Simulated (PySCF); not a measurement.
C4H5FO2 (SMILES COC(=O)/C=C/F)

```yaml
atoms:
  - { symbol: C, position_ang: [2.2904, -0.0034, -0.1256] }
  - { symbol: O, position_ang: [0.9814, -0.4627, -0.4306] }
  - { symbol: C, position_ang: [-0.0246, 0.1668, 0.1875] }
  - { symbol: O, position_ang: [0.1252, 1.0762, 0.9640] }
  - { symbol: C, position_ang: [-1.3216, -0.4084, -0.2167] }
  - { symbol: C, position_ang: [-2.4515, 0.0707, 0.2837] }
  - { symbol: F, position_ang: [-3.6410, -0.4199, -0.0514] }
  - { symbol: H, position_ang: [2.3953, 1.0491, -0.3964] }
  - { symbol: H, position_ang: [2.9703, -0.6192, -0.7084] }
  - { symbol: H, position_ang: [2.4912, -0.1125, 0.9421] }
  - { symbol: H, position_ang: [-1.3010, -1.2222, -0.9233] }
  - { symbol: H, position_ang: [-2.5130, 0.8847, 0.9931] }
```

Geometry: GFN2-xTB, NEB image 0 of 0 to 8.

The calculation used PBE0/pcSseg-1, SCF density, gas phase, non-relativistic (PySCF).

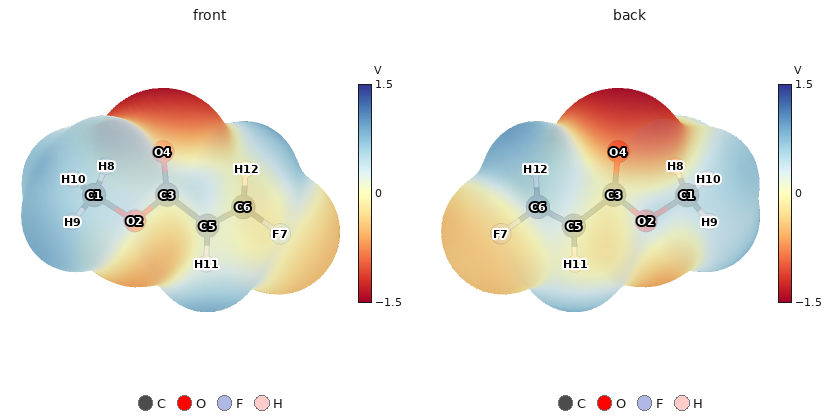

Figure 1. The molecular electrostatic potential painted on the density surface at 0.001 e/bohr³, seen from the front and from behind; the colour scale runs from red (negative) to blue (positive).

> Describe the electrostatic potential map.

The most negative region (about −1.4 V) lies over O4, the most positive (about +0.9 V) over H9 and H12. O4 is a likely acceptor of a hydrogen bond.

> What dipole moment does the calculation give?

Its dipole moment is 1.53 D.

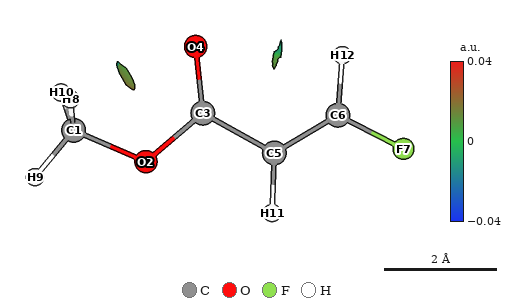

Figure 2. Non-covalent interaction (NCI) plot: the surface where the reduced density gradient is 0.5, for densities under 0.05 a.u., coloured by sign(λ₂)ρ; seen at a tilt.

> Identify the weak interactions.

Between C1 on one side and O4 and C3 on the other: a weak contact (green); near H12, O4 and C6: mostly steric crowding (olive to red).

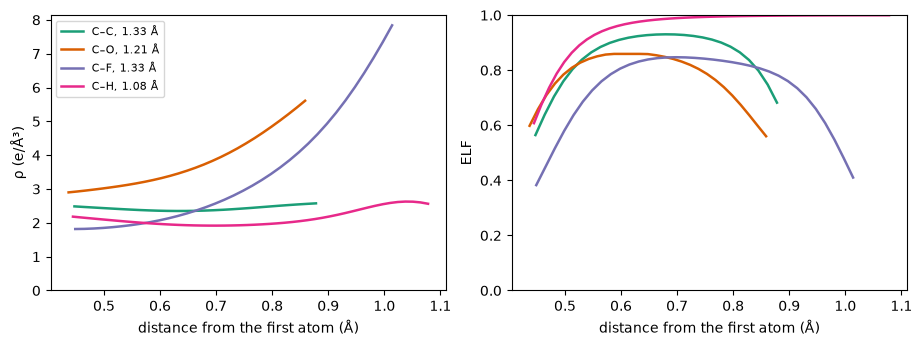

Figure 3. Total electron density and ELF along straight lines between neighbouring atoms. The curves leave out the atomic cores.

> What kind of bonding do the profiles show?

C–C (1.33 Å): the density is about 2.4 e/Å³ at the midpoint; the ELF peaks at about 0.95 between the atoms: a multiple bond.
C–O (1.21 Å): ρ is about 3.3 e/Å³ halfway; the ELF peaks at about 0.85 between the atoms; a multiple bond.
C–F (1.33 Å): ρ is about 2.4 e/Å³ halfway; the ELF peaks at about 0.85 between the atoms (a shared but strongly polarised pair).
C–H (1.08 Å): ρ is about 2 e/Å³ halfway; the ELF climbs to about 1 towards the hydrogen, as it does in any bond to H (a covalent bond by its length).

Timing: the PBE0/pcSseg-1 NMR shielding run behind this (12 atoms in its input) took 12 s of wall time on one thread of Intel Xeon 6975P-C, with a peak memory of 0.7 GiB. The host was shared with other jobs.
